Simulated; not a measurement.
**interstitial Li in Si: molecular dynamics**

Purpose: to see whether the interstitial stays in its void or moves on. The start is relaxed first. Runs: 170 steps of 1 fs under a Langevin thermostat at 600 K; 120 steps of 1.5 fs at constant energy, with velocities drawn for 840 K. The host cell (diamond) has 16 atoms; the extra atom is the last.

All numbers below are computed with an electronic-structure code (DFT PBE, plane waves, PAW, scalar-relativistic, collinear spin).

## 1. The starting structure

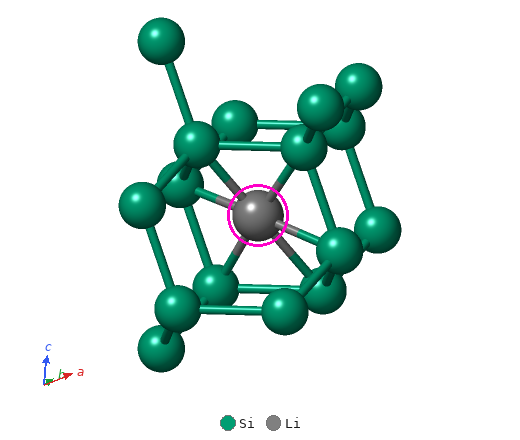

The starting structure, seen slightly off an axis (silicon teal, lithium grey). Each atom of the cell is drawn once, at one copy chosen for all pictures, so bonds across the cell's faces may be missing. Ringed: Li17.

The coordinates stand in the first input below.

## 2. Preparing the start

File input.yaml:

```yaml
accuracy: low
crystal:
  lattice:
    - [0.0, 5.43, 5.43]
    - [5.43, 0.0, 5.43]
    - [5.43, 5.43, 0.0]
  atoms:
    - { symbol: Si, position: [0.0, 0.0, 0.0] }
    - { symbol: Si, position: [0.125, 0.125, 0.125] }
    - { symbol: Si, position: [0.0, 0.0, 0.5] }
    - { symbol: Si, position: [0.125, 0.125, 0.625] }
    - { symbol: Si, position: [0.0, 0.5, 0.0] }
    - { symbol: Si, position: [0.125, 0.625, 0.125] }
    - { symbol: Si, position: [0.0, 0.5, 0.5] }
    - { symbol: Si, position: [0.125, 0.625, 0.625] }
    - { symbol: Si, position: [0.5, 0.0, 0.0] }
    - { symbol: Si, position: [0.625, 0.125, 0.125] }
    - { symbol: Si, position: [0.5, 0.0, 0.5] }
    - { symbol: Si, position: [0.625, 0.125, 0.625] }
    - { symbol: Si, position: [0.5, 0.5, 0.0] }
    - { symbol: Si, position: [0.625, 0.625, 0.125] }
    - { symbol: Si, position: [0.5, 0.5, 0.5] }
    - { symbol: Si, position: [0.625, 0.625, 0.625] }
    - { symbol: Li, position: [0.8079354, 0.8022211, 0.3215978], spin: 1.0 }
magnetization:
  spin_polarized: true
basis:
  ecutwfc: 420.0
kpoints:
  mp_grid: { grid: [2, 2, 2] }
hamiltonian:
  xc: pbe
  pseudopotentials: { kind: paw, paw: { folder: soft_1 } }
scf:
  occupations: { method: fermi_dirac, width: 0.05 }
  lower_state_search: "off"
relax:
  f_tol: 0.08
  max_steps: 25
  adjacent_minimum: "off"
```

On the command line:

```bash
$ dft run input.yaml --threads 1 --pin off --max-ram 3072MiB --backend cpu --events-out ev --progress --plain --runs-dir out
```

Standard output, cut to the lines that bear on the results:

```text
Warning: RAYON_NUM_THREADS=1 ignored (pool sized by the plan → 1); use --threads N
[...]
Pseudopotentials: kind: paw
Pseudopotential: Si, paw, valence charge 4, recommended cutoff 420 eV (normal), <dir>
Pseudopotential: Li, paw, valence charge 3, recommended cutoff 420 eV (normal), <dir>
Functional definition: PBE
[...]
Crystal: 17 atoms, lattice volume = 320.206 Å³
Basis set: ecut = 420 eV, 6231 PW (Γ), exchange–correlation on 108×108×108 points (8 copies of the dense FFT grid, shifted against one another)
Bands: 51, of which v1, the nominal top of the filled ones, is band 34 counted from 1 (33 counted from 0)
Symmetry: 1 space group operations
Space group: P1 (ITA 1), of the structure as read, at distance tolerance 6.8e-5 Å
Magnetic group: BNS 1.1 (UNI 1), of the structure as read, at distance tolerance 6.8e-5 Å
k-points: 8
[...]
WARN: the starting moments were not kept: the SCF closed with an absolute magnetisation of 1.3e-3 μB, where they sum to 1 μB in size (1 site). That is at most 0.1 of that sum. Measured as dr2_m measures the in/out step, that magnetisation stands 1.9e-8 eV from none, at or under the [...]
relax step   1: F+E_penalty+E_count = -10374.91081035 eV  Δ(F+E_penalty+E_count) = +0.000e0 eV  max|allowed force component| = 1.658e0 eV/Å  Δτ_max = 0.0000 Å  (12 SCF iters, dr2 threshold 1.00e-4 eV, accepted)
[...]
relax step   2: F+E_penalty+E_count = -10375.26331898 eV  Δ(F+E_penalty+E_count) = -3.525e-1 eV  max|allowed force component| = 6.186e-1 eV/Å  Δτ_max = 0.0969 Å  (6 SCF iters, dr2 threshold 1.00e-4 eV, accepted)
[...]
relax step   3: F+E_penalty+E_count = -10375.34102240 eV  Δ(F+E_penalty+E_count) = -7.770e-2 eV  max|allowed force component| = 1.088e-1 eV/Å  Δτ_max = 0.0731 Å  (6 SCF iters, dr2 threshold 2.39e-5 eV, accepted)
```

## 3. More of the same log: start relaxed

The log, continued:

```text
preconditioner: auto → Kerker (q_TF=auto, 2.102 Å⁻¹)  [metal: Δε(μ)=0.111 eV  Ē_g=8.010 eV  σ=0.050 eV  W_gap=0.43  n_scr=58 (ndim 8)  ℏωp=16.7 eV  f_vac=0.000  D(μ)=4.07/eV (n_scr^D=14)]
spin=Collinear: Kerker preconditioning applied to the charge; magnetization (m = ρ↑ − ρ↓) channel mixes plain (no charge-response kernel on spin).
the starting moments were not kept: the SCF closed with an absolute magnetisation of 2.1e-6 μB, where they sum to 1 μB in size (1 site). That is at most 0.1 of that sum. Measured as dr2_m measures the in/out step, that magnetisation stands 1.6e-13 eV from none, at or under the dr2_threshold of 1.0e-7 eV: it is no larger than a step whose dr2_m would equal this threshold.
relax step   4: F+E_penalty+E_count = -10375.40952089 eV  Δ(F+E_penalty+E_count) = -6.850e-2 eV  max|allowed force component| = 2.956e-1 eV/Å  Δτ_max = 0.2000 Å  (11 SCF iters, accepted)
preconditioner: auto → Kerker (q_TF=auto, 2.102 Å⁻¹)  [metal: Δε(μ)=0.084 eV  Ē_g=8.012 eV  σ=0.050 eV  W_gap=0.36  n_scr=58 (ndim 8)  ℏωp=16.7 eV  f_vac=0.000  D(μ)=4.42/eV (n_scr^D=14)]
spin=Collinear: Kerker preconditioning applied to the charge; magnetization (m = ρ↑ − ρ↓) channel mixes plain (no charge-response kernel on spin).
the starting moments were not kept: the SCF closed with an absolute magnetisation of 1.8e-6 μB, where they sum to 1 μB in size (1 site). That is at most 0.1 of that sum. Measured as dr2_m measures the in/out step, that magnetisation stands 7.2e-14 eV from none, at or under the dr2_threshold of 1.0e-7 eV: it is no larger than a step whose dr2_m would equal this threshold.
relax step   5: F+E_penalty+E_count = -10375.52700883 eV  Δ(F+E_penalty+E_count) = -1.175e-1 eV  max|allowed force component| = 3.659e-1 eV/Å  Δτ_max = 0.1951 Å  (12 SCF iters, accepted)
preconditioner: auto → Kerker (q_TF=auto, 2.102 Å⁻¹)  [metal: Δε(μ)=0.066 eV  Ē_g=8.015 eV  σ=0.050 eV  W_gap=0.30  n_scr=58 (ndim 8)  ℏωp=16.7 eV  f_vac=0.000  D(μ)=4.71/eV (n_scr^D=14)]
spin=Collinear: Kerker preconditioning applied to the charge; magnetization (m = ρ↑ − ρ↓) channel mixes plain (no charge-response kernel on spin).
the starting moments were not kept: the SCF closed with an absolute magnetisation of 6.2e-5 μB, where they sum to 1 μB in size (1 site). That is at most 0.1 of that sum. Measured as dr2_m measures the in/out step, that magnetisation stands 1.2e-10 eV from none, at or under the dr2_threshold of 1.0e-4 eV: it is no larger than a step whose dr2_m would equal this threshold.
relax step   6: F+E_penalty+E_count = -10375.65891700 eV  Δ(F+E_penalty+E_count) = -1.319e-1 eV  max|allowed force component| = 3.064e-1 eV/Å  Δτ_max = 0.1945 Å  (7 SCF iters, dr2 threshold 1.00e-4 eV, accepted)
preconditioner: auto → Kerker (q_TF=auto, 2.102 Å⁻¹)  [metal: Δε(μ)=0.117 eV  Ē_g=8.024 eV  σ=0.050 eV  W_gap=0.47  n_scr=58 (ndim 8)  ℏωp=16.7 eV  f_vac=0.000  D(μ)=4.46/eV (n_scr^D=14)]
spin=Collinear: Kerker preconditioning applied to the charge; magnetization (m = ρ↑ − ρ↓) channel mixes plain (no charge-response kernel on spin).
the starting moments were not kept: the SCF closed with an absolute magnetisation of 3.7e-5 μB, where they sum to 1 μB in size (1 site). That is at most 0.1 of that sum. Measured as dr2_m measures the in/out step, that magnetisation stands 3.8e-11 eV from none, at or under the dr2_threshold of 6.6e-5 eV: it is no larger than a step whose dr2_m would equal this threshold.
relax step   7: F+E_penalty+E_count = -10375.78034237 eV  Δ(F+E_penalty+E_count) = -1.214e-1 eV  max|allowed force component| = 1.978e-1 eV/Å  Δτ_max = 0.2000 Å  (8 SCF iters, dr2 threshold 6.58e-5 eV, accepted)
preconditioner: auto → Resta (q_TF=auto, 2.102 Å⁻¹)  ε∞=5.3  [insulator: Δε(μ)=0.157 eV  Ē_g=8.029 eV  σ=0.050 eV  W_gap=0.58  n_scr=58 (ndim 8)  ℏωp=16.7 eV  f_vac=0.000  D(μ)=4.26/eV (n_scr^D=14)  ε∞_Penn≈5.3]
spin=Collinear: Resta preconditioning applied to the charge; magnetization (m = ρ↑ − ρ↓) channel mixes plain (no charge-response kernel on spin).
the starting moments were not kept: the SCF closed with an absolute magnetisation of 7.9e-5 μB, where they sum to 1 μB in size (1 site). That is at most 0.1 of that sum. Measured as dr2_m measures the in/out step, that magnetisation stands 1.3e-10 eV from none, at or under the dr2_threshold of 1.6e-5 eV: it is no larger than a step whose dr2_m would equal this threshold.
relax step   8: F+E_penalty+E_count = -10375.84011233 eV  Δ(F+E_penalty+E_count) = -5.977e-2 eV  max|allowed force component| = 2.324e-2 eV/Å  Δτ_max = 0.2000 Å  (7 SCF iters, dr2 threshold 1.63e-5 eV, accepted)
preconditioner: auto → Resta (q_TF=auto, 2.102 Å⁻¹)  ε∞=5.3  [insulator: Δε(μ)=0.170 eV  Ē_g=8.030 eV  σ=0.050 eV  W_gap=0.59  n_scr=58 (ndim 8)  ℏωp=16.7 eV  f_vac=0.000  D(μ)=4.18/eV (n_scr^D=14)  ε∞_Penn≈5.3]
spin=Collinear: Resta preconditioning applied to the charge; magnetization (m = ρ↑ − ρ↓) channel mixes plain (no charge-response kernel on spin).
the starting moments were not kept: the SCF closed with an absolute magnetisation of 1.0e-5 μB, where they sum to 1 μB in size (1 site). That is at most 0.1 of that sum. Measured as dr2_m measures the in/out step, that magnetisation stands 2.4e-12 eV from none, at or under the dr2_threshold of 1.0e-7 eV: it is no larger than a step whose dr2_m would equal this threshold.
relax step   9: F+E_penalty+E_count = -10375.84011234 eV  Δ(F+E_penalty+E_count) = -9.260e-9 eV  max|allowed force component| = 2.321e-2 eV/Å  Δτ_max = 0.0000 Å  (3 SCF iters, accepted)
NSCF: frozen V_eff on 8 k-points
the band table was solved once a step of the walk had ended and its energy, with any forces and stress, was formed, with the checks that follow a solve (5155 applications of the Hamiltonian). They found nothing against the state; the energy, forces and stress were not computed again (output.eigenvalues in the input reference)
Magnetization: -0.0000 μB (33.5000 up, 33.5000 down)
Absolute magnetization: 0.0000 μB (∫|ρ↑−ρ↓|, with the PAW one-centre terms)
Spin contamination: 0.0000 ħ² per cell (⟨S²⟩ above its minimum at these occupations)
Per-site moments (μB) at R_I (Å): [(4.414252671388372e-8, 0.9683169004842276), (-1.018581429868475e-8, 0.961739871319284), (-2.9588755872034914e-8, 0.9617381500305932), (9.744530428426262e-8, 0.9619732627451646), (1.5701130235370115e-7, 0.9685343292167025), (-6.586894682792577e-8, 0.9484492768782545), (4.635485625859129e-8, 0.9682690628546147), (-1.164822435937985e-8, 0.9617381500305932), (1.5970827234370516e-7, 0.968511487576556), (-6.474456277646039e-8, 0.9484518732335695), (3.623241202462276e-8, 0.9682842042147801), (-1.2519914549472577e-8, 0.9617393037323702), (3.815885396731247e-7, 0.9484430138750809), (-3.0385733408212735e-7, 0.948707549488211), (1.6753731681546682e-7, 0.9685928500463753), (-7.874407777888843e-8, 0.9484430138750809), (-3.334842199341167e-7, 0.989874975502295)]
Free energy (F): -10375.840112 eV
Harris-Foulkes:  -10375.840112 eV  (|F-HF|=5.11e-10)
Internal energy: -10375.806771 eV  (E = F + TS)
E sigma→0 (E₀):  -10375.823442 eV
Entropy (-TS):   -0.033342 eV (-1.961 meV/atom)
Fermi energy:    7.107475 eV
[...]
--- Per-component energies (eV) ---
  E_band       = 12.177636
  E_kinetic    = 676.619321
  E_local      = -514.039278  (includes V_loc(G=0)·N_el)
  E_nonlocal   = 345.185372
  E_hartree    = 163.744947
  E_xc         = -914.301592
  E_vxc        = -778.537944  (∫ρ·V_xc dr)
  E_paw        = -8210.703883  (= ΣΔE_a)
  E_vpaw       = -44.540630  (= ΣTr[D̂ρ^β])
  E_aug_tail   = 0.000863  (compensation charges beyond the density's cutoff)
  E_ewald      = -1922.312521
  E_smearing   = -0.033342  (= −TS)
  E_closure    = 0.000000  (closes the sum)
  Σ components = -10375.840112   (vs F -10375.840112, Δ=0.00e0)
--- Forces (eV/Å), atoms counted from 1 ---
  atom   1  Si     0.00146954     0.00150184     0.00396662
  atom   2  Si     0.00532819     0.00450531     0.00056172
  atom   3  Si     0.00909965     0.00932929     0.00891768
  atom   4  Si     0.00625223     0.00657336     0.00528514
  atom   5  Si    -0.00402344    -0.00187305    -0.00072115
  atom   6  Si     0.01135481    -0.00271905    -0.00220499
  atom   7  Si     0.00130302     0.00368055     0.00142415
  atom   8  Si     0.00453342     0.00270786     0.00594746
  atom   9  Si    -0.00174893    -0.00428273    -0.00085294
  atom  10  Si    -0.00273192     0.01201454    -0.00240761
  atom  11  Si     0.00387587     0.00128369     0.00137931
  atom  12  Si     0.00191593     0.00407376     0.00631489
  atom  13  Si    -0.00529145    -0.00506654    -0.00561345
  atom  14  Si    -0.00501279    -0.00496277    -0.00566198
  atom  15  Si    -0.00101069    -0.00126241    -0.00398908
  atom  16  Si    -0.00260858    -0.00279692     0.01086248
  atom  17  Li    -0.02270451    -0.02270622    -0.02320778
  max |Σ_I F_I| component: 4.96e-7 eV/Å
--- Band table (eV; the first three rows and the last of 16) ---
  k-point 0 ↑: bands = ["-40.0258", "-5.5690", "-3.3329", "-3.2435", "-3.2432", "-3.2413", "-1.5253", "-1.4609", "-1.4609", "-1.4599", "-1.3515", "-1.3511", "-0.5804", "-0.5741", "-0.5712", "-0.5710", "3.2971", "3.2972", "3.2979", "3.6250", "3.6251", "3.6279", "5.0841", "5.0844", "5.0859", "5.2318", "5.2322", "5.2853", "5.2856", "5.2916", "6.4074", "6.4128", "6.4128", "7.0057", "7.0107", "7.0108", "7.0758", "7.0762", "7.2463", "7.8891", "7.8892", "7.8905", "7.9781", "8.7107", "8.7109", "8.7260", "9.4369", "9.4451", "9.4452", "9.6116", "9.6116"]
  k-point 1 ↑: bands = ["-40.0258", "-4.8383", "-4.7168", "-2.9987", "-2.9451", "-2.9398", "-2.8020", "-2.7539", "-2.7510", "-0.2328", "-0.0152", "-0.0113", "0.0803", "0.0858", "0.0890", "2.3145", "2.4822", "2.7512", "2.7601", "2.7676", "2.9067", "2.9116", "2.9276", "3.9350", "3.9351", "4.2218", "4.2240", "4.2545", "4.2961", "5.5944", "5.5991", "5.6772", "5.6785", "7.5837", "7.7758", "7.7793", "7.9542", "7.9610", "7.9790", "8.3986", "8.4519", "9.5827", "9.5883", "9.9681", "9.9734", "10.5949", "10.7708", "10.7795", "10.8337", "10.8462", "10.8532"]
  k-point 2 ↑: bands = ["-40.0258", "-4.8382", "-4.7169", "-2.9986", "-2.9448", "-2.9400", "-2.8019", "-2.7542", "-2.7509", "-0.2330", "-0.0149", "-0.0115", "0.0806", "0.0858", "0.0887", "2.3146", "2.4822", "2.7512", "2.7601", "2.7673", "2.9066", "2.9117", "2.9276", "3.9349", "3.9354", "4.2218", "4.2239", "4.2547", "4.2958", "5.5945", "5.5993", "5.6770", "5.6784", "7.5835", "7.7759", "7.7797", "7.9546", "7.9602", "7.9789", "8.3988", "8.4518", "9.5830", "9.5886", "9.9681", "9.9732", "10.5948", "10.7707", "10.7794", "10.8339", "10.8464", "10.8530"]
  k-point 7 ↓: bands = ["-40.0258", "-4.8363", "-4.7180", "-2.9985", "-2.9443", "-2.9439", "-2.8036", "-2.7519", "-2.7519", "-0.2199", "-0.0175", "-0.0172", "0.0765", "0.0912", "0.0915", "2.3131", "2.4781", "2.7505", "2.7637", "2.7641", "2.9054", "2.9054", "2.9258", "3.9379", "3.9380", "4.2182", "4.2183", "4.2486", "4.3086", "5.6005", "5.6005", "5.6778", "5.6779", "7.6006", "7.7649", "7.7650", "7.9707", "7.9711", "7.9737", "8.3979", "8.4512", "9.5719", "9.5719", "9.9721", "9.9722", "10.5915", "10.7796", "10.7798", "10.8309", "10.8471", "10.8474"]
--- Relaxed structure (9 steps of the walk, 9 accepted, 0 SCFs on fresh bases) ---
  F+E_penalty+E_count = -10375.84011234 eV   max|allowed force component| = 2.321e-2 eV/Å
  atoms:
    - { symbol: Si, position: [0.004968614678320785, 0.004645113974305292, 0.0017406380255772036] }
    - { symbol: Si, position: [0.12726172803961375, 0.12688791214634745, 0.13155678222150408] }
    - { symbol: Si, position: [0.002587362877203128, 0.0022614024963998917, 0.5034009572292052] }
    - { symbol: Si, position: [0.1265839157083341, 0.12625852642229535, 0.6273446783406017] }
    - { symbol: Si, position: [0.005662847019609896, 0.5013328873371332, 0.0025223581543958873] }
    - { symbol: Si, position: [0.1375092657463522, 0.6249789424759551, 0.1261105085137067] }
    - { symbol: Si, position: [0.004959867772497961, 0.5006382468873409, 0.5057590303187547] }
    - { symbol: Si, position: [0.12720415991022577, 0.6304178278477977, 0.6280691748424867] }
    - { symbol: Si, position: [0.5016980133835567, 0.005293348751034849, 0.00253950591114932] }
    - { symbol: Si, position: [0.6253026695387807, 0.13720197061562212, 0.1261012195359465] }
    - { symbol: Si, position: [0.5009687459247935, 0.0046326604017385975, 0.5057557670271307] }
    - { symbol: Si, position: [0.6307433716008171, 0.12685737969541594, 0.6280963942125212] }
    - { symbol: Si, position: [0.5042099208282776, 0.503903682642603, 0.004977738206622284] }
    - { symbol: Si, position: [0.6264837569344579, 0.6261146555052446, 0.12730126633146577] }
    - { symbol: Si, position: [0.5016727881039582, 0.5013247003519721, 0.5064856706744255] }
    - { symbol: Si, position: [0.6253129383853397, 0.6249795505081603, 0.6382796944683807] }
    - { symbol: Li, position: [0.7548054335478621, 0.7544922919406346, 0.25555641598612555] }
```

Run time: 2.1 min. Hardware: 1 thread of Arm Neoverse V2, shared host; peak memory 0.66 GiB.

The steps of the relaxation:

```tsv
step	energy from step 1 (eV/cell)	largest force component (eV/Å)
1	0.0000	1.6584
2	-0.3525	0.6186
3	-0.4302	0.1088
4	-0.4987	0.2956
5	-0.6162	0.3659
6	-0.7481	0.3064
7	-0.8695	0.1978
8	-0.9293	0.0232
9	-0.9293	0.0232
```

Step 1 is the start. Step 9 solves the same geometry again.

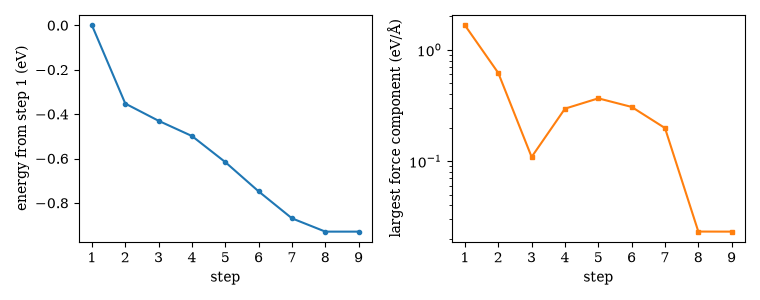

Energy and largest force along the relaxation.

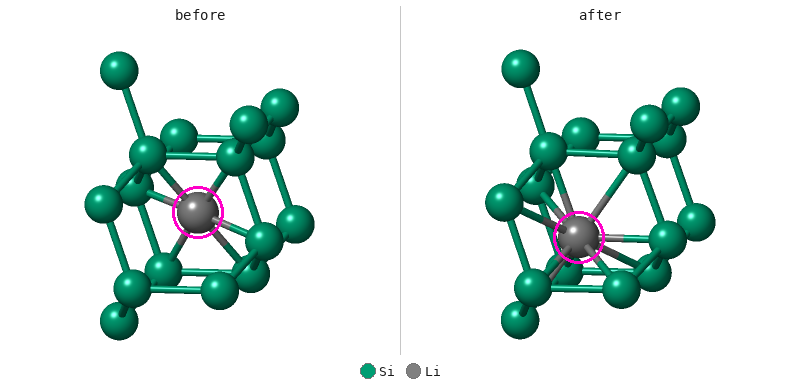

Before and after, at one scale. Each atom of the cell is drawn once, at one copy chosen for all pictures, so bonds across the cell's faces may be missing.

The atom that moved most is Li17, by 1.05 Å.

## 4. Run 1

170 steps of 1 fs under a Langevin thermostat at 600 K, from the relaxed start.

File input.yaml:

```yaml
accuracy: low
crystal:
  lattice:
    - [0.0, 5.43, 5.43]
    - [5.43, 0.0, 5.43]
    - [5.43, 5.43, 0.0]
  atoms:
    - { symbol: Si, position: [0.00496861, 0.00464511, 0.00174064] }
    - { symbol: Si, position: [0.12726173, 0.12688791, 0.13155678] }
    - { symbol: Si, position: [0.00258736, 0.0022614, 0.50340096] }
    - { symbol: Si, position: [0.12658392, 0.12625853, 0.62734468] }
    - { symbol: Si, position: [0.00566285, 0.50133289, 0.00252236] }
    - { symbol: Si, position: [0.13750927, 0.62497894, 0.12611051] }
    - { symbol: Si, position: [0.00495987, 0.50063825, 0.50575903] }
    - { symbol: Si, position: [0.12720416, 0.63041783, 0.62806917] }
    - { symbol: Si, position: [0.50169801, 0.00529335, 0.00253951] }
    - { symbol: Si, position: [0.62530267, 0.13720197, 0.12610122] }
    - { symbol: Si, position: [0.50096875, 0.00463266, 0.50575577] }
    - { symbol: Si, position: [0.63074337, 0.12685738, 0.62809639] }
    - { symbol: Si, position: [0.50420992, 0.50390368, 0.00497774] }
    - { symbol: Si, position: [0.62648376, 0.62611466, 0.12730127] }
    - { symbol: Si, position: [0.50167279, 0.5013247, 0.50648567] }
    - { symbol: Si, position: [0.62531294, 0.62497955, 0.63827969] }
    - { symbol: Li, position: [0.75480543, 0.75449229, 0.25555642] }
magnetization:
  spin_polarized: true
basis:
  ecutwfc: 420.0
kpoints:
  mp_grid: { grid: [2, 2, 2] }
hamiltonian:
  xc: pbe
  pseudopotentials: { kind: paw, paw: { folder: soft_1 } }
scf:
  occupations: { method: fermi_dirac, width: 0.05 }
  lower_state_search: "off"
md:
  timestep: 1
  n_steps: 170
  ensemble: nvt_langevin
  temperature: 600.0
  initial_velocities: maxwell_boltzmann
  seed: 280916
  friction: 0.02
```

On the command line:

```bash
$ dft run input.yaml --threads 1 --pin off --max-ram 3072MiB --backend cpu --events-out ev --progress --plain --runs-dir out
```

Standard output, cut to the lines that bear on the results:

```text
Warning: md: disabling space-group detection — thermal motion breaks the input geometry's symmetry, so no spatial operation reduces the k-mesh or symmetrises the density; time reversal is kept, so that k and −k are solved as one point where they differ and the mesh holds both, and exact [...]
Warning: RAYON_NUM_THREADS=1 ignored (pool sized by the plan → 1); use --threads N
[...]
[... 4 set-up lines as earlier in the session ...]
[...]
md step     3: t =     3.00 fs  T =   579.3 K  F+E_penalty+E_count = -10375.78696576 eV  E_kin = 1.272937 eV  (6 SCF iters)
[...]
md step     6: t =     6.00 fs  T =   569.8 K  F+E_penalty+E_count = -10375.62825203 eV  E_kin = 1.252016 eV  (6 SCF iters)
[...]
md step     9: t =     9.00 fs  T =   456.6 K  F+E_penalty+E_count = -10375.40614458 eV  E_kin = 1.003310 eV  (6 SCF iters)
[...]
md step    11: t =    11.00 fs  T =   407.3 K  F+E_penalty+E_count = -10375.24516595 eV  E_kin = 0.894946 eV  (6 SCF iters)
md step    12: t =    12.00 fs  T =   362.3 K  F+E_penalty+E_count = -10375.16985938 eV  E_kin = 0.796075 eV  (6 SCF iters)
```

## 5. The output, continued: dynamics from the start

The log, continued, cut to the lines that bear on the results:

```text
md step    13: t =    13.00 fs  T =   357.1 K  F+E_penalty+E_count = -10375.09833805 eV  E_kin = 0.784650 eV  (6 SCF iters)
[...]
md step    32: t =    32.00 fs  T =   390.6 K  F+E_penalty+E_count = -10375.25203996 eV  E_kin = 0.858278 eV  (5 SCF iters)
[...]
md step    51: t =    51.00 fs  T =   491.5 K  F+E_penalty+E_count = -10375.02013764 eV  E_kin = 1.080004 eV  (6 SCF iters)
[...]
  atom   3  Si    -0.86028203     0.10355930     0.18833101
  atom   4  Si     0.90763430    -0.38913543     0.38838342
  atom   5  Si    -1.04191060    -0.46952158    -0.35599378
  atom   6  Si     0.13565144     1.19979073     1.11206315
  atom   7  Si    -1.07579258     0.30963248    -0.80022310
  atom   8  Si     1.02296711    -0.58705630    -0.57237408
[...]
--- MD trajectory: 170 steps, t = 0.0 → 170.0 fs ---
  final state: T = 523.6 K   F+E_penalty+E_count = -10374.64751823 eV   E_kin = 1.150484 eV
```

It took 14 min on 1 thread of Arm Neoverse V2, shared host; peak memory 0.64 GiB.

(Part 1 of 3 ends here.)
